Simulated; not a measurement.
Input file:

```
accuracy: low
crystal:
  lattice:
    - [6.32, 0.0, 0.0]
    - [3.16, 4.468915, 0.0]
    - [0.0, 0.0, 17.703372]
  atoms:
    - { symbol: W, position: [-0.25, 0.5, 0.0564864] }
    - { symbol: W, position: [0.25, 0.5, 0.0564864] }
    - { symbol: W, position: [-0.25, 1.0, 0.0564864] }
    - { symbol: W, position: [0.25, 1.0, 0.0564864] }
    - { symbol: W, position: [0.0, 0.0, 0.1827029] }
    - { symbol: W, position: [0.5, 0.0, 0.1827029] }
    - { symbol: W, position: [0.0, 0.5, 0.1827029] }
    - { symbol: W, position: [0.5, 0.5, 0.1827029] }
    - { symbol: W, position: [-0.25, 0.5, 0.3089194] }
    - { symbol: W, position: [0.25, 0.5, 0.3089194] }
    - { symbol: W, position: [-0.25, 1.0, 0.3089194] }
    - { symbol: W, position: [0.25, 1.0, 0.3089194] }
    - { symbol: W, position: [0.0, 0.0, 0.4351359] }
    - { symbol: W, position: [0.5, 0.0, 0.4351359] }
    - { symbol: W, position: [0.0, 0.5, 0.4351359] }
    - { symbol: W, position: [0.5, 0.5, 0.4351359] }
    - { symbol: C, position: [0.3418541, 0.8101294, 0.5481087] }
    - { symbol: O, position: [0.3418541, 0.8101294, 0.6136329] }
basis:
  ecutwfc: 420.0
kpoints:
  mp_grid: { grid: [2, 2, 1] }
hamiltonian:
  xc: pbe
scf:
  occupations: { method: fermi_dirac, width: 0.1 }
  lower_state_search: "off"
relax:
  f_tol: 0.08
  max_steps: 25
  adjacent_minimum: "off"
  constraints: [{ sites: [0, 1, 2, 3] }]
output:
  write_density: true
  write_potential: true
  elf: true
  volumetric_format: npy
```

Run with:

```sh
dft run input.yaml --threads 2 --pin off --max-ram 5120MiB --backend cpu --events-out ev --progress --plain --runs-dir out
```

The fields are those of the relaxed geometry.

These are results of DFT PBE, scalar-relativistic, plane waves, PAW, not measurements.

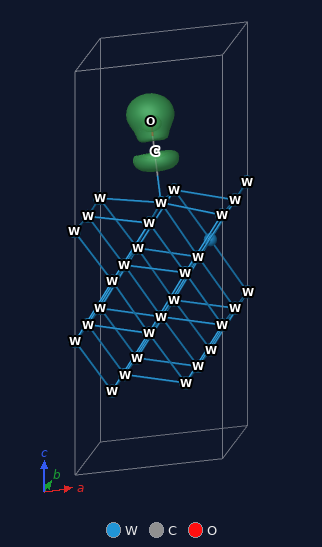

W16CO (slab). Isosurface of the electron localisation function at 0.7 (green), seen slightly off an axis. Only the valence region is drawn (cores and ρ < 0.01 e/Å³ removed). Sticks mark near contacts.

In a PAW calculation such maps are meaningful between the atoms, not at the nuclei.

Question: What do the ELF domains correspond to?

Answer: The surface consists of one lobe of the valence shell of C pointing towards W (polar bonds) and one region on O in which the atom's valence shell and bonds are merged, counted in one cell of 18 atoms. Counts are for one cell; the picture repeats the cell along the surface.

Values along some short contacts:
C–O (1.16 Å): the ELF peaks at about 0.85 between the atoms. W–C (2.03 Å): the ELF peaks at about 0.90 in the valence shell of C, 0.6 Å from its nucleus, and is about 0.30 at the midpoint.

The PBE relaxation behind this (18 atoms in its input) took 80 s of wall time on 2 threads (processor not recorded). The program was a development build.
